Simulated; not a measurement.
# Antimonene bilayer (AA') in a perpendicular field

Wanted: the out-of-plane response of the antimonene bilayer (AA'). A positive field points along +c.

Method: plane-wave DFT, PBEsol-D3(BJ), built-in PAW, in the first sound run; inputs show where later runs differ.

## 1. Set-up

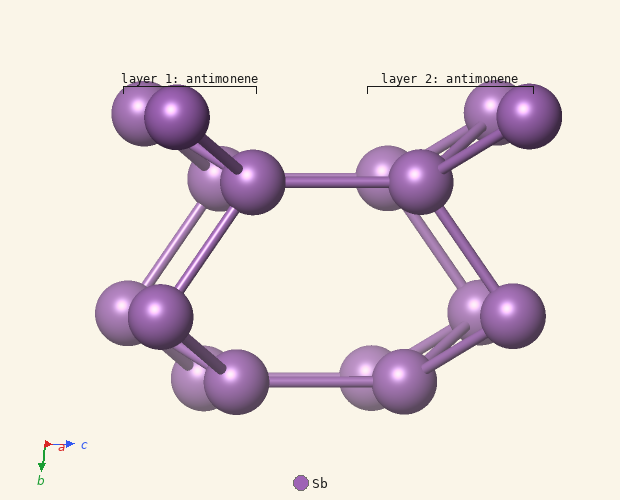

Start, viewed from the side, with the c axis across the page; antimony purple. 2×2×1 cells are drawn.

The cell holds 4 atoms: 4 Sb. Cell: a = 4.120 Å, b = 4.120 Å, c = 24.300 Å, α = 90.0°, β = 90.0°, γ = 120.0°. Regions: layer 1: antimonene, 2 atoms (2 Sb); layer 2: antimonene, 2 atoms (2 Sb). Vacuum lies along c.

## 2. Relaxing the slab

The starting cell is a guess, so the in-plane lattice and the atoms are relaxed first, with the slab cut off from its images along the normal. The program lengthens the vector along the normal by itself, so c and the volume that it reports differ from the typed ones.

input.yaml

```yaml
crystal:
  lattice:
    - [4.12, 0.0, 0.0]
    - [-2.06, 3.5680246636, 0.0]
    - [0.0, 0.0, 24.3]
  atoms:
    - { symbol: Sb, position: [0.6666666667, 0.3333333333, 0.3703703704] }
    - { symbol: Sb, position: [0.3333333333, 0.6666666667, 0.4382716049] }
    - { symbol: Sb, position: [0.3333333333, 0.6666666667, 0.5617283951] }
    - { symbol: Sb, position: [0.6666666667, 0.3333333333, 0.6296296296] }
  periodic: [true, true, false]
kpoints:
  mp_grid: { grid: [12, 12, 1] }
hamiltonian:
  xc: pbesol
  dispersion: d3bj
scf:
  occupations: { method: fermi_dirac, width: 0.05 }
  convergence: { dr2_threshold: 1.0e-09 }
relax:
  f_tol: 0.004
  max_steps: 90
  cell: {}
output:
  write_potential: true
  write_density: true
  volumetric_format: npy
```

Run with:

```sh
$ dft run input.yaml --threads 4 --pin off --max-ram 6144MiB --backend cpu --events-out ev --progress --plain --runs-dir out
```

Numbers of over 12 decimals in the logs are rounded to 6 here.

The log of the run:

```text
Warning: crystal.periodic: the lattice vector that does not repeat stood 0.000° off the slab's normal, 24.300 Å along it as the deck builds it. The run solves the slab on a vector along the normal, 36.400 Å long, with every atom where it was (on the deck's vector they left 18.00 Å outside them, and the widest stretch free of ions among them is 3.00 Å). A fractional position that the run reports is one of the run's ce [...]
Warning: relax.cell: scf.convergence.dr2_threshold = 1e-9 eV is looser than the 1.50551394508e-10 eV advised for a relaxation that steers and ends on the stress (1e-10 eV for each atom of the cell: 4, times the square of relax.cell.stress_2d_tol = 0.05 N/m over 16.3 Å (the atoms' height at the walk's start and 5 Å past either face), 3.067e-2 GPa, over a crystal's default 0.05). What an SCF threshold leaves in a stress goes as its square root, and in the free energy as the threshold itself, and one threshold admits the most on a small cell: [figures from the program's tests cut] Set scf.convergence.dr2_threshold to 1.50551394508e-10 eV or tighter. [rest of the remark cut]
crystal.periodic: the lattice vector that does not repeat stood 0.000° off the slab's normal, 24.300 Å along it as the deck builds it. The run solves the slab on a vector along the normal, 36.400 Å long, with every atom where it was (on the deck's vector they left 18.00 Å outside them, and the widest stretch free of ions among them is 3.00 Å). A fractional position that the run reports is one of the run's cell, which [...]
Engine: dft, aarch64-unknown-linux-gnu
Pseudopotentials: kind: paw
Pseudopotential: Sb, paw, valence charge 15, recommended cutoff 420 eV (normal), Sb.paw
Functional definition: PBEsol
  exchange = pbesol_x
  correlation = pbesol_c
Crystal: 4 atoms, lattice volume = 535.090 Å³
Basis set: ecut = 420 eV, 10345 PW (Γ), exchange–correlation on 60×60×500 points (8 copies of the dense FFT grid, shifted against one another)
Bands: 36, of which v1, the nominal top of the filled ones, is band 30 counted from 1 (29 counted from 0)
Symmetry: 12 space group operations
Space group: P-6m2 (ITA 187), of the structure as read, at distance tolerance 8.1e-5 Å
k-points: 19 of 144 (time reversal used)
Non-local potential: Sb, projectors of the file, l = 0: 2, l = 1: 2, l = 2: 2, l = 3: 2
PAW form: soft (Blöchl's): semilocal exchange-correlation on the pseudo side does not see the compensation charge
PAW frozen core: Sb, regenerated for the run's functional, and the local potential with it (the file was generated under x = pbe(κ = 0.804, μ = 0.219515), c = pbe(β = 0.066725))
PAW one-centre angular grid: Sb, 590 points (default); XC on 64 Gauss nodes
Initial density: superposition of atomic densities (neutral atoms: chi_scale 0, normalization atom), corrected by the library's trained network
Initial wavefunctions: pseudopotential atomic-orbital guess
Functional: x = pbesol(κ = 0.804, μ = 0.123457), c = pbesol(β = 0.046)
SCF iter   1: F=—  HF=-25632.297798 eV  |F-HF|=—  |Δ(HF+E_count)|=         —  Δρ=1.57e-3  dr2=2.50e-2  ethr=1.77e-3  ⟨swp⟩=15.7  Hψ=4595  notcnv=0
preconditioner: auto → LDOS  [metal: Δε(μ)=0.010 eV  Ē_g=7.367 eV  σ=0.050 eV  W_gap=0.05  n_scr=74 (ndim 8)  ℏωp=7.2 eV  f_vac=0.716  D(μ)=3.45/eV (n_scr^D=12)  β→1.0]
SCF iter   2: F=—  HF=-25632.290896 eV  |F-HF|=—  |Δ(HF+E_count)|=   6.90e-3  Δρ=6.64e-4  dr2=2.11e-3  ethr=4.17e-5  ⟨swp⟩=3.5  Hψ=1760  notcnv=0  defer=5
SCF iter   3: F=—  HF=-25632.290699 eV  |F-HF|=—  |Δ(HF+E_count)|=   1.96e-4  Δρ=3.05e-4  dr2=9.82e-4  ethr=3.52e-6  ⟨swp⟩=3.0  Hψ=1518  notcnv=0  defer=5
SCF iter   4: F=—  HF=-25632.290550 eV  |F-HF|=—  |Δ(HF+E_count)|=   1.49e-4  Δρ=1.18e-4  dr2=1.33e-4  ethr=1.64e-6  ⟨swp⟩=2.5  Hψ=1313  notcnv=0  defer=5
SCF iter   5: F=—  HF=-25632.290520 eV  |F-HF|=—  |Δ(HF+E_count)|=   2.98e-5  Δρ=2.39e-5  dr2=1.15e-5  ethr=2.21e-7  ⟨swp⟩=2.0  Hψ=1265  notcnv=0  defer=5
SCF iter   6: F=—  HF=-25632.290526 eV  |F-HF|=—  |Δ(HF+E_count)|=   6.16e-6  Δρ=7.60e-6  dr2=9.08e-7  ethr=1.92e-8  ⟨swp⟩=3.7  Hψ=1365  notcnv=0  defer=5
SCF iter   7: F=—  HF=-25632.290505 eV  |F-HF|=—  |Δ(HF+E_count)|=   2.13e-5  Δρ=3.22e-6  dr2=1.08e-7  ethr=1.51e-9  ⟨swp⟩=2.8  Hψ=1163  notcnv=0  defer=5
SCF iter   8: F=—  HF=-25632.290505 eV  |F-HF|=—  |Δ(HF+E_count)|=   6.66e-9  Δρ=1.17e-6  dr2=2.37e-8  ethr=1.80e-10  ⟨swp⟩=2.6  Hψ=1375  notcnv=0  defer=5
SCF iter   9: F=—  HF=-25632.290505 eV  |F-HF|=—  |Δ(HF+E_count)|=   8.45e-9  Δρ=5.65e-7  dr2=3.37e-9  ethr=3.94e-11  ⟨swp⟩=2.6  Hψ=1321  notcnv=0  defer=5
SCF iter  10: F=-25632.290505 eV  HF=-25632.290505 eV  |F-HF|=8.80e-10  |Δ(HF+E_count)|=   2.67e-9  Δρ=1.55e-7  dr2=3.56e-10  ethr=1.67e-12  ⟨swp⟩=11.6  Hψ=4997  notcnv=0
SCF 1 converged in 10 iterations: F = -25632.290505 eV  dr2 = 3.56e-10
  greatest PAW one-centre occupation: 0.996 electrons in one spin orbital (limit 2), on the Sb atom at site 1 (counted from 0), in its partial waves of l = 2
relax step   1: F+E_penalty+E_count = -25632.29050501 eV  Δ(F+E_penalty+E_count) = +0.000e0 eV  max|allowed force component| = 1.142e0 eV/Å  Δτ_max = 0.0000 Å  P = -1.743 N/m  Ω = 535.090 Å³  fix = [c, alpha, beta]  reactions: c -0.000 N/m  (10 SCF iters, accepted)
Crystal: 4 atoms, lattice volume = 529.617 Å³
Basis set: ecut = 420 eV, 10273 PW (Γ), exchange–correlation on 60×60×500 points (8 copies of the dense FFT grid, shifted against one another)
Initial density: handed on by an earlier stage of this run
Initial wavefunctions: those handed on with the density
iter 1 solved again at ethr=1.75e-4 eV; its pass at ethr=3.10e-3 eV (dr2=1.05e-1 eV) is discarded
SCF iter   1: F=—  HF=-25632.543100 eV  |F-HF|=—  |Δ(HF+E_count)|=         —  Δρ=4.06e-3  dr2=1.04e-1  ethr=1.75e-4  ⟨swp⟩=2.1  Hψ=4812  notcnv=0
preconditioner: auto → LDOS  [insulator: Δε(μ)=0.227 eV  Ē_g=7.515 eV  σ=0.050 eV  W_gap=0.80  n_scr=62 (ndim 8)  ℏωp=7.2 eV  f_vac=0.709  D(μ)=0.44/eV (n_scr^D=4)  ε∞_Penn≈1.9  β→1.0]
SCF iter   2: F=—  HF=-25632.552324 eV  |F-HF|=—  |Δ(HF+E_count)|=   9.22e-3  Δρ=2.27e-3  dr2=1.93e-1  ethr=1.73e-4  ⟨swp⟩=3.7  Hψ=1549  notcnv=0
SCF iter   3: F=—  HF=-25632.523538 eV  |F-HF|=—  |Δ(HF+E_count)|=   2.88e-2  Δρ=7.23e-4  dr2=1.12e-2  ethr=1.73e-4  ⟨swp⟩=5.0  Hψ=1721  notcnv=0
SCF iter   4: F=—  HF=-25632.522291 eV  |F-HF|=—  |Δ(HF+E_count)|=   1.25e-3  Δρ=2.00e-4  dr2=3.63e-4  ethr=1.86e-5  ⟨swp⟩=2.5  Hψ=915  notcnv=0
SCF iter   5: F=—  HF=-25632.522193 eV  |F-HF|=—  |Δ(HF+E_count)|=   9.77e-5  Δρ=4.95e-5  dr2=1.63e-5  ethr=6.05e-7  ⟨swp⟩=3.0  Hψ=1400  notcnv=0
[...]
SCF iter   3: F=—  HF=-25632.661334 eV  |F-HF|=—  |Δ(HF+E_count)|=   5.24e-4  Δρ=5.47e-4  dr2=6.93e-3  ethr=1.50e-5  ⟨swp⟩=2.6  Hψ=953  notcnv=0
SCF iter   4: F=—  HF=-25632.661103 eV  |F-HF|=—  |Δ(HF+E_count)|=   2.31e-4  Δρ=2.40e-4  dr2=4.12e-3  ethr=1.15e-5  ⟨swp⟩=2.7  Hψ=934  notcnv=0
SCF iter   5: F=—  HF=-25632.660744 eV  |F-HF|=—  |Δ(HF+E_count)|=   3.59e-4  Δρ=9.09e-5  dr2=5.41e-4  ethr=6.87e-6  ⟨swp⟩=2.0  Hψ=831  notcnv=0
SCF iter   6: F=—  HF=-25632.660688 eV  |F-HF|=—  |Δ(HF+E_count)|=   5.65e-5  Δρ=2.54e-5  dr2=5.17e-5  ethr=9.02e-7  ⟨swp⟩=2.1  Hψ=859  notcnv=0
SCF iter   7: F=—  HF=-25632.660682 eV  |F-HF|=—  |Δ(HF+E_count)|=   5.44e-6  Δρ=3.79e-6  dr2=6.93e-7  ethr=8.62e-8  ⟨swp⟩=2.4  Hψ=1189  notcnv=0
SCF iter   8: F=—  HF=-25632.660660 eV  |F-HF|=—  |Δ(HF+E_count)|=   2.25e-5  Δρ=9.46e-7  dr2=1.45e-8  ethr=1.16e-9  ⟨swp⟩=3.1  Hψ=1201  notcnv=0
SCF iter   9: F=-25632.660660 eV  HF=-25632.660660 eV  |F-HF|=3.35e-10  |Δ(HF+E_count)|=   1.04e-8  Δρ=1.61e-7  dr2=1.76e-10  ethr=1.67e-12  ⟨swp⟩=10.0  Hψ=5545  notcnv=0
SCF 3 converged in 9 iterations: F = -25632.660660 eV  dr2 = 1.76e-10
relax step   3: F+E_penalty+E_count = -25632.66065998 eV  Δ(F+E_penalty+E_count) = -1.385e-1 eV  max|allowed force component| = 1.380e-1 eV/Å  Δτ_max = 0.1949 Å  P = -0.865 N/m  Ω = 516.396 Å³  energy of the carried Pulay correction = +9.027e-4 eV  fix = [c, alpha, beta]  reactions: c -0.000 N/m  (9 SCF iters, accepted)
[...]
relax step   4: F+E_penalty+E_count = -25632.68733346 eV  Δ(F+E_penalty+E_count) = -2.667e-2 eV  max|allowed force component| = 8.676e-2 eV/Å  Δτ_max = 0.1049 Å  P = -0.090 N/m  Ω = 503.694 Å³  energy of the carried Pulay correction = +1.535e-3 eV  fix = [c, alpha, beta]  reactions: c -0.000 N/m  (9 SCF iters, accepted)
[...]
relax step   5: F+E_penalty+E_count = -25632.68888439 eV  Δ(F+E_penalty+E_count) = -1.551e-3 eV  max|allowed force component| = 9.431e-3 eV/Å  Δτ_max = 0.0227 Å  P = +0.111 N/m  Ω = 502.272 Å³  energy of the carried Pulay correction = +1.606e-3 eV  fix = [c, alpha, beta]  reactions: c +0.000 N/m  (9 SCF iters, accepted)
[...]
relax step   6: F+E_penalty+E_count = -25632.68921526 eV  Δ(F+E_penalty+E_count) = -3.309e-4 eV  max|allowed force component| = 5.731e-3 eV/Å  Δτ_max = 0.0130 Å  P = +0.028 N/m  Ω = 503.137 Å³  energy of the carried Pulay correction = +1.563e-3 eV  fix = [c, alpha, beta]  reactions: c +0.000 N/m  (8 SCF iters, accepted)
[...]
relax step   7: F+E_penalty+E_count = -25632.68922837 eV  Δ(F+E_penalty+E_count) = -1.311e-5 eV  max|allowed force component| = 4.128e-4 eV/Å  Δτ_max = 0.0036 Å  P = +0.000 N/m  Ω = 503.341 Å³  energy of the carried Pulay correction = +1.553e-3 eV  fix = [c, alpha, beta]  reactions: c +0.000 N/m  (7 SCF iters, accepted)
Basis set: ecut = 420 eV, 9913 PW (Γ), exchange–correlation on 54×54×500 points (8 copies of the dense FFT grid, shifted against one another)
Initial wavefunctions: pseudopotential atomic-orbital guess (no wavefunctions were taken with the density)
iter 1 solved again at ethr=4.92e-7 eV; its pass at ethr=3.10e-3 eV (dr2=2.95e-4 eV) is discarded
SCF iter   1: F=—  HF=-25632.687544 eV  |F-HF|=—  |Δ(HF+E_count)|=         —  Δρ=3.10e-5  dr2=6.18e-7  ethr=4.92e-7  ⟨swp⟩=5.3  Hψ=6659  notcnv=0
SCF iter   2: F=—  HF=-25632.687519 eV  |F-HF|=—  |Δ(HF+E_count)|=   2.45e-5  Δρ=1.58e-5  dr2=1.64e-7  ethr=1.03e-9  ⟨swp⟩=4.7  Hψ=1988  notcnv=0
SCF iter   3: F=—  HF=-25632.687520 eV  |F-HF|=—  |Δ(HF+E_count)|=   3.86e-7  Δρ=2.45e-6  dr2=1.73e-7  ethr=2.74e-10  ⟨swp⟩=2.4  Hψ=1310  notcnv=0
SCF iter   4: F=—  HF=-25632.687520 eV  |F-HF|=—  |Δ(HF+E_count)|=   1.64e-8  Δρ=1.20e-6  dr2=3.72e-8  ethr=2.74e-10  ⟨swp⟩=2.7  Hψ=922  notcnv=0
SCF iter   5: F=-25632.687520 eV  HF=-25632.687520 eV  |F-HF|=4.07e-10  |Δ(HF+E_count)|=   3.56e-9  Δρ=5.01e-7  dr2=8.78e-10  ethr=1.67e-12  ⟨swp⟩=15.6  Hψ=5911  notcnv=0
SCF 8 converged in 5 iterations: F = -25632.687520 eV  dr2 = 8.78e-10
relax step   8: F+E_penalty+E_count = -25632.68751961 eV  Δ(F+E_penalty+E_count) = +1.709e-3 eV  max|allowed force component| = 6.285e-4 eV/Å  Δτ_max = 0.0000 Å  P = +0.004 N/m  Ω = 503.341 Å³  fix = [c, alpha, beta]  reactions: c +0.000 N/m  stress off target by 3.71e-3 N/m on what of the cell is left free  SCF on the basis re-selected at this cell (its energy is not comparable with the rows above)  (5 SCF iters)
basis re-selected at this cell: Δ(F+E_penalty+E_count) = +1.709e-3 eV, ΔP = +0.003 N/m vs the last step (what re-selecting the basis moved, of the pressure what is left beyond the Pulay correction that the steps carried, after the strain that the cell walked since its last selection, with what the two solves' SCF thresholds leave and, on support functions, any second-order correction that the steps lacked; it is no measure of the basis error at this ecutwfc). The dense FFT grid was sized anew with the basis: this SCF ran on 27×27×250 points, the steps before it on 30×30×250, so part of this shift can come from that change (see relax.cell in the input reference). [rest of the remark cut]
SCF converged after 5 iterations
Free energy (F): -25632.687520 eV
Harris-Foulkes:  -25632.687520 eV  (|F-HF|=4.07e-10)
Internal energy: -25632.687452 eV  (E = F + TS)
E sigma→0 (E₀):  -25632.687486 eV
Entropy (-TS):   -0.000068 eV (-0.017 meV/atom)
Fermi energy:    -4.307928 eV
--- Per-component energies (eV) ---
  E_band       = -1518.686801
  E_kinetic    = 830.101058
  E_local      = -143051.173704  (includes V_loc(G=0)·N_el)
  E_nonlocal   = 1456.512499
  E_hartree    = 70803.345477
  E_xc         = -548.892826
  E_vxc        = -384.918058  (∫ρ·V_xc dr)
  E_paw        = -17998.371648  (= ΣΔE_a)
  E_vpaw       = -1975.905466  (= ΣTr[D̂ρ^β])
  E_aug_tail   = -0.000007  (compensation charges beyond the density's cutoff)
  E_ewald      = 62875.557991
  E_disp       = -1.093720  (pairwise vdW)
  E_core_change = 1.327428  (= ΣΔE_core)
  E_smearing   = -0.000068  (= −TS)
  E_closure    = 0.000000  (closes the sum)
  Σ components = -25632.687520   (vs F -25632.687520, Δ=0.00e0)
--- Forces (eV/Å), atoms counted from 1 ---
  atom   1  Sb     0.00000000     0.00000000    -0.00062849
  atom   2  Sb     0.00000000    -0.00000000    -0.00011780
  atom   3  Sb     0.00000000    -0.00000000     0.00011780
  atom   4  Sb     0.00000000     0.00000000     0.00062849
  max |Σ_I F_I| component: 9.25e-18 eV/Å
--- 2D stress c σ (N/m, compression-positive) ---
        0.003714      -0.000000      -0.000000
       -0.000000       0.003714      -0.000000
       -0.000000      -0.000000       0.000000
  P = ½ c Tr σ = 0.0037 N/m
--- Band table (eV; the first three rows and the last of 19) ---
  k-point 0: bands = [... 26 lower, -4.6870, -4.6870, -4.6145, -4.6145, -3.0331, -2.5471, -1.9226, -1.9226, ... 2 higher]
  k-point 1: bands = [... 26 lower, -5.4350, -4.9056, -4.8821, -4.8099, -2.5725, -2.2498, -2.0058, -1.7532, ... 2 higher]
  k-point 2: bands = [... 26 lower, -6.1056, -5.3080, -5.2363, -4.8774, -3.1028, -2.7840, -1.4558, -1.3969, ... 2 higher]
  k-point 18: bands = [... 26 lower, -7.3285, -6.9027, -6.7160, -6.3615, -3.8876, -3.3214, -1.7936, -1.7424, ... 2 higher]
  the weakly bound empty levels are not read free of the cell's end (no_gap_told)
--- Relaxed structure (7 steps of the walk, 7 accepted, 1 SCFs on fresh bases) ---
  F+E_penalty+E_count = -25632.68751961 eV   max|allowed force component| = 6.285e-4 eV/Å   (the final SCF, on the basis selected at the relaxed cell)
  cell:  # Å, volume = 503.3412 Å³
    - [3.995906, -6.888624789851754e-18, 0]
    - [-1.997953, 3.460556, 0]
    - [0, 0, 36.400000]
  atoms:
    - { symbol: Sb, position: [0.666667, 0.333333, 0.235555] }
    - { symbol: Sb, position: [0.333333, 0.666667, 0.280925] }
    - { symbol: Sb, position: [0.333333, 0.666667, 0.386657] }
    - { symbol: Sb, position: [0.666667, 0.333333, 0.432028] }
```

Wall time 54 s (4 threads of Arm Neoverse V2, shared host); peak memory 0.97 GiB; 3.5 min of CPU time.

Relaxation path:

| step | energy less that of the first step (eV) | largest force component (eV/Å) | volume (Å³) |
| --- | --- | --- | --- |
| 1 | 0.0000 | 1.1424 | 535.09 |
| 2 | -0.2317 | 0.6943 | 529.62 |
| 3 | -0.3702 | 0.1380 | 516.40 |
| 4 | -0.3968 | 0.0868 | 503.69 |
| 5 | -0.3984 | 0.0094 | 502.27 |
| 6 | -0.3987 | 0.0057 | 503.14 |
| 7 | -0.3987 | 0.0004 | 503.34 |
| 8* | -0.3970 | 0.0006 | 503.34 |

Relaxation steps marked * repeat the geometry before them on a plane-wave basis chosen anew for their cell, so energy and pressure can jump there.

The run keeps the 12 symmetry operations that it works with, so distortions that break them were not tested.

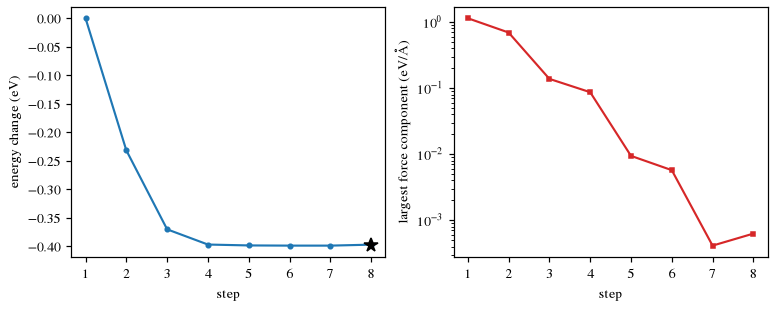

Energy and largest force along the relaxation. Stars mark steps on a basis chosen anew.

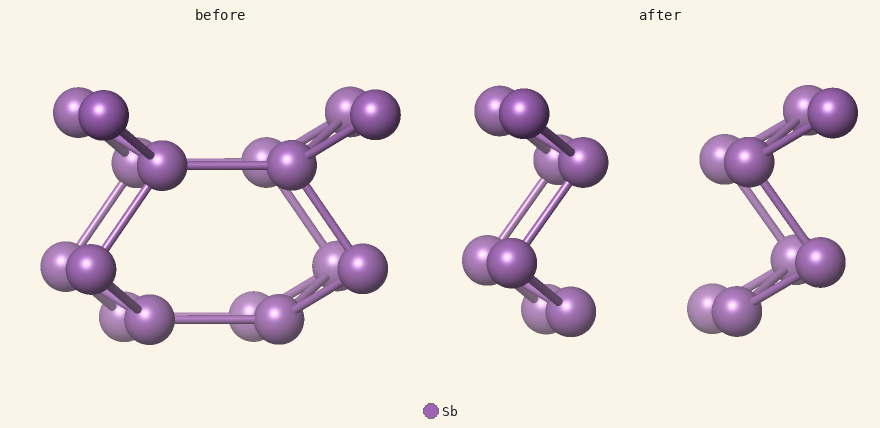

The structure before and after the relaxation, drawn at the same scale.

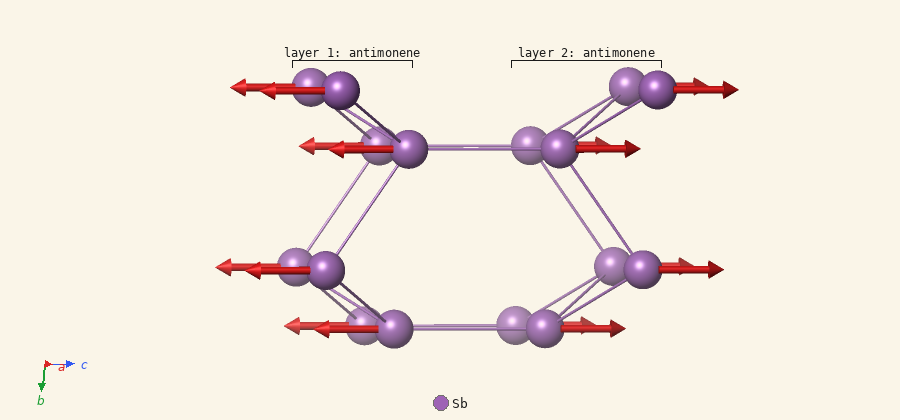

Displacements in the relaxation, exaggerated, measured against the changing cell; the longest in the cell stands for 0.43 Å. 2×2×1 cells are drawn.

| cell as run | before | after | change |
| --- | --- | --- | --- |
| a (Å) | 4.120 | 3.996 | -3.0 % |
| b (Å) | 4.120 | 3.996 | -3.0 % |

The atoms that moved most (Å, along periodic axes as changes of fractional coordinates times the final cell, across vacuum about the mean position):

| atom | dx | dy | dz | length |
| --- | --- | --- | --- | --- |
| Sb4 | 0.000 | 0.000 | 0.426 | 0.426 |
| Sb1 | 0.000 | 0.000 | -0.426 | 0.426 |
| Sb2 | 0.000 | 0.000 | -0.424 | 0.424 |
| Sb3 | 0.000 | 0.000 | 0.424 | 0.424 |

The relaxed structure:

```xyz
4
Lattice="3.9959 0.0000 0.0000 -1.9980 3.4606 0.0000 0.0000 0.0000 36.4000" Properties=species:S:1:pos:R:3
Sb    1.9980    1.1535    8.5742
Sb    0.0000    2.3070   10.2257
Sb    0.0000    2.3070   14.0743
Sb    1.9980    1.1535   15.7258
```

The lattice constant a goes from 4.120 to 3.996 Å.

(Part 1 of 3 ends here.)

[Logs are printed without paths, hosts, clocks, repeated set-up lines and the standing remarks that a program may print on its own settings, such as how far it seeks lower states.]

[Hosts, paths, dates, database ids (printed as entryN), source tags and the programs' standing remarks are cut or masked in the printed files.]

[Maps of the electrostatic potential energy from the program leave out the sawtooth potential of an applied field or a dipole correction, so their vacuum need not be flat; planar profiles and work functions include it.]
